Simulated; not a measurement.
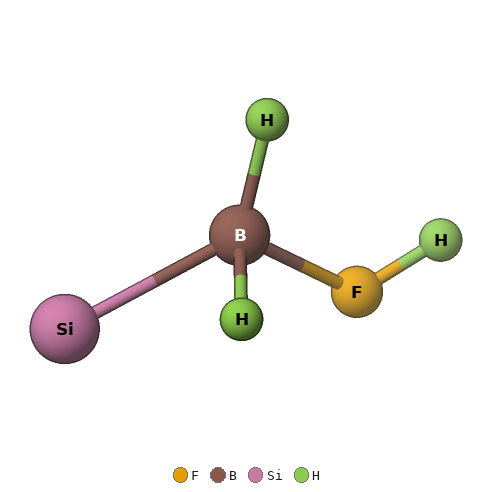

Charge +1, singlet. The geometry was computed by an optimisation with PBE0-D4/def2-TZVP. No frequency run is at hand to confirm it as a minimum. Level of theory: RKS PBE0-D4/def2-TZVPP.

What does the calculation give?

The species is BFH3Si(+).
- HOMO energy (Kohn–Sham orbital): −12.47 eV
- LUMO energy (Kohn–Sham orbital): −8.94 eV
- HOMO–LUMO gap: 3.53 eV

Cost: the PBE0-D4/def2-TZVPP run behind this (6 atoms in its input) needed 1.4 s of wall time on 2 threads of Arm Neoverse V1. The host was shared, so the time is rough. The program was a development build.
